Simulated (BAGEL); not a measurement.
**CH3F2Ga (SMILES F[CH](F)[GaH2]) at HF/STO-3G (density fitting with qzvpp-jkfit)**

Aim: the energy change on altering one bond length of CH3F2Ga at HF/STO-3G (density fitting with qzvpp-jkfit), from 2 runs. 

The calculation is run with BAGEL 1.2.2.

5 further runs of the same task are left out: 3 that didn't finish, 2 set aside as unsound or not needed.

## 1. The structure to begin with

CH3F2Ga has 7 atoms, charge 0, and is taken as a singlet. As SMILES, `F[CH](F)[GaH2]`. Geometry: a GFN2-xTB relaxation, a rough one for these elements and not checked as a minimum.

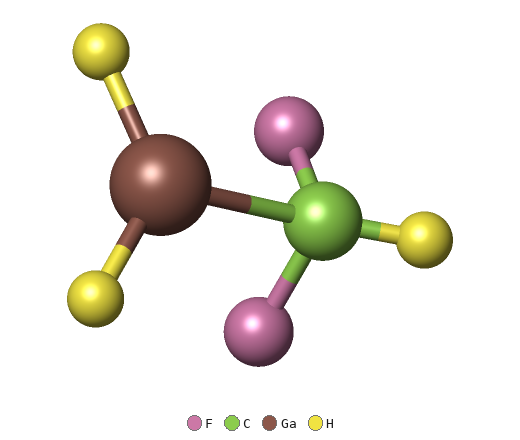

Viewed from a chosen angle; fluorine pink, carbon green, gallium brown, hydrogen yellow.

## 2. A single-point energy at HF/STO-3G (density fitting with qzvpp-jkfit)

input.json reads:

```json
{ "bagel" : [

{
  "title" : "molecule",
  "basis" : "sto-3g",
  "df_basis" : "qzvpp-jkfit",
  "angstrom" : "true",
  "geometry" : [
    { "atom" : "F", "xyz" : [   -0.399310,   -0.881760,    1.161170 ] },
    { "atom" : "C", "xyz" : [    0.723530,   -0.215170,    0.604170 ] },
    { "atom" : "F", "xyz" : [    1.097520,   -1.072220,   -0.435170 ] },
    { "atom" : "Ga", "xyz" : [   -0.632520,    0.692860,   -0.606210 ] },
    { "atom" : "H", "xyz" : [    1.513520,   -0.262370,    1.360120 ] },
    { "atom" : "H", "xyz" : [   -1.963620,    1.179770,    0.046070 ] },
    { "atom" : "H", "xyz" : [   -0.339130,    0.558900,   -2.130150 ] }
  ]
},
{
  "title" : "hf"
},
{
  "title" : "print",
  "file" : "orbitals.molden",
  "orbitals" : "true"
}

]}
```

Command:

```console
$ BAGEL_NUM_THREADS=1 BAGEL input.json > input.out
```

What it wrote:

```text
* using 1 threads per process

  ===============================================================
  ===============================================================

  *** Geometry ***

  { "atom" : "F", "xyz" : [     -0.754587,     -1.666285,      2.194293 ] },
  { "atom" : "C", "xyz" : [      1.367274,     -0.406612,      1.141716 ] },
  { "atom" : "F", "xyz" : [      2.074012,     -2.026202,     -0.822352 ] },
  { "atom" : "Ga", "xyz" : [     -1.195290,      1.309316,     -1.145571 ] },
  { "atom" : "H", "xyz" : [      2.860138,     -0.495807,      2.570254 ] },
  { "atom" : "H", "xyz" : [     -3.710704,      2.229442,      0.087060 ] },
  { "atom" : "H", "xyz" : [     -0.640863,      1.056168,     -4.025400 ] },

  Number of auxiliary basis functions:      549

  Since a DF basis is specified, we compute 2- and 3-index integrals:
    o Being stored without compression. Storage requirement is 0.006 GB

  Number of basis functions:       36
  Number of electrons      :       58

    * METHOD: MOLECULE                             0.17

  *** RHF ***

  === Nuclear Repulsion ===
   272.7317999723

      * DIIS with orbital gradients will be used.

  === RHF iteration (sto-3g) ===
      0      -2135.90238931          0.01693908           0.03
      1      -2136.01520857          0.00585514           0.02
      2      -2136.02781392          0.00118835           0.02
      3      -2136.02917592          0.00027871           0.02
      4      -2136.02928977          0.00016501           0.02
      5      -2136.02934559          0.00012686           0.02
      6      -2136.02939738          0.00009728           0.03
      7      -2136.02946122          0.00004031           0.03
      8      -2136.02946762          0.00002247           0.03
      9      -2136.02946948          0.00001452           0.02
     10      -2136.02947002          0.00001130           0.02
     11      -2136.02947039          0.00000903           0.02
     12      -2136.02947086          0.00000489           0.02
     13      -2136.02947101          0.00000174           0.02
     14      -2136.02947102          0.00000102           0.02
     15      -2136.02947103          0.00000049           0.02
     16      -2136.02947103          0.00000036           0.02
     17      -2136.02947103          0.00000025           0.02
     18      -2136.02947103          0.00000009           0.02
     19      -2136.02947103          0.00000005           0.06
     20      -2136.02947103          0.00000003           0.03
     21      -2136.02947103          0.00000003           0.03
     22      -2136.02947103          0.00000002           0.03
     23      -2136.02947103          0.00000001           0.03
    * SCF iteration converged.

    * Permanent dipole moment:
           (   -0.031850,    -0.401290,    -0.012553) a.u.

    * METHOD: HF                                   0.72

    * METHOD: PRINT                                0.00

  ===============================================================
```

It took 1 s on 1 thread of Intel Xeon 6975P-C (Granite Rapids), shared host.

## 3. The distorted shape, same level

job.json reads:

```json
{ "bagel": [

{
  "title": "molecule",
  "basis": "sto-3g",
  "df_basis": "qzvpp-jkfit",
  "angstrom": true,
  "geometry": [
    { "atom": "F", "xyz": [   -0.960769,   -1.215078,    1.439689 ] },
    { "atom": "C", "xyz": [    0.723530,   -0.215170,    0.604170 ] },
    { "atom": "F", "xyz": [    1.097520,   -1.072220,   -0.435170 ] },
    { "atom": "Ga", "xyz": [   -0.632520,    0.692860,   -0.606210 ] },
    { "atom": "H", "xyz": [    1.513520,   -0.262370,    1.360120 ] },
    { "atom": "H", "xyz": [   -1.963620,    1.179770,    0.046070 ] },
    { "atom": "H", "xyz": [   -0.339130,    0.558900,   -2.130150 ] }
  ]
},
{ "title": "hf" },
{ "title": "print", "file": "orbitals.molden", "orbitals": true }

]}
```

Command:

```console
$ BAGEL_NUM_THREADS=1 BAGEL job.json > job.out
```

What it wrote:

```text
* using 1 threads per process

  ===============================================================
  ===============================================================

  *** Geometry ***

  { "atom" : "F", "xyz" : [     -1.815590,     -2.296165,      2.720618 ] },
  { "atom" : "C", "xyz" : [      1.367274,     -0.406612,      1.141716 ] },
  { "atom" : "F", "xyz" : [      2.074012,     -2.026202,     -0.822352 ] },
  { "atom" : "Ga", "xyz" : [     -1.195290,      1.309316,     -1.145571 ] },
  { "atom" : "H", "xyz" : [      2.860138,     -0.495807,      2.570254 ] },
  { "atom" : "H", "xyz" : [     -3.710704,      2.229442,      0.087060 ] },
  { "atom" : "H", "xyz" : [     -0.640863,      1.056168,     -4.025400 ] },

  Number of auxiliary basis functions:      549

  Since a DF basis is specified, we compute 2- and 3-index integrals:
    o Being stored without compression. Storage requirement is 0.006 GB

  Number of basis functions:       36
  Number of electrons      :       58

    * METHOD: MOLECULE                             0.17

  *** RHF ***

  === Nuclear Repulsion ===
   251.4475495284

      * DIIS with orbital gradients will be used.

  === RHF iteration (sto-3g) ===
      0      -2135.56174217          0.01972463           0.03
      1      -2135.44152508          0.03581025           0.02
      2      -2135.83531533          0.00408539           0.02
      3      -2135.84438802          0.00171530           0.02
      4      -2135.84709577          0.00054823           0.02
      5      -2135.84750926          0.00024338           0.02
      6      -2135.84760482          0.00017511           0.02
      7      -2135.84768897          0.00013066           0.02
      8      -2135.84776383          0.00008298           0.03
      9      -2135.84780229          0.00003859           0.02
     10      -2135.84780760          0.00002352           0.02
     11      -2135.84780902          0.00001806           0.03
     12      -2135.84780987          0.00001456           0.02
     13      -2135.84781049          0.00001093           0.02
     14      -2135.84781111          0.00000669           0.02
     15      -2135.84781127          0.00000508           0.02
     16      -2135.84781139          0.00000324           0.02
     17      -2135.84781143          0.00000203           0.02
     18      -2135.84781145          0.00000121           0.02
     19      -2135.84781145          0.00000087           0.02
     20      -2135.84781146          0.00000063           0.02
     21      -2135.84781146          0.00000044           0.06
     22      -2135.84781146          0.00000032           0.04
     23      -2135.84781146          0.00000024           0.02
     24      -2135.84781146          0.00000019           0.03
     25      -2135.84781146          0.00000013           0.03
     26      -2135.84781146          0.00000008           0.03
     27      -2135.84781146          0.00000005           0.03
     28      -2135.84781146          0.00000003           0.03
     29      -2135.84781146          0.00000002           0.03
     30      -2135.84781146          0.00000002           0.03
     31      -2135.84781146          0.00000001           0.03
     32      -2135.84781146          0.00000001           0.03
    * SCF iteration converged.

    * Permanent dipole moment:
           (   -0.520555,    -0.606930,     0.272197) a.u.

    * METHOD: HF                                   0.95

    * METHOD: PRINT                                0.00

  ===============================================================
```

Wall time 1.3 s (1 thread of Intel Xeon 6975P-C (Granite Rapids), shared host).

## 4. Outcome

Level: HF/STO-3G (density fitting with qzvpp-jkfit).

| quantity | value |
| --- | --- |
| first shape: total energy | -2136.02947 Eh |
| first shape: dipole moment | 1.02 D |
| first shape: HOMO energy | -7.53 eV |
| first shape: LUMO energy | 4.88 eV |
| first shape: HOMO–LUMO gap | 12.41 eV |
| distorted shape: total energy | -2135.84781 Eh |
| distorted shape: dipole moment | 2.15 D |
| distorted shape: HOMO energy | -6.73 eV |
| distorted shape: LUMO energy | 4.13 eV |
| distorted shape: HOMO–LUMO gap | 10.86 eV |
| energy change with the F1–C2 bond stretched from 1.420 to 2.130 Å | 4.943 eV |

In words: With the F1–C2 bond stretched from 1.420 to 2.130 Å the energy rises by 4.94 eV (477 kJ/mol). The first shape isn't relaxed at this level, so the change isn't measured from a minimum. The minimal basis adds a large error of its own.
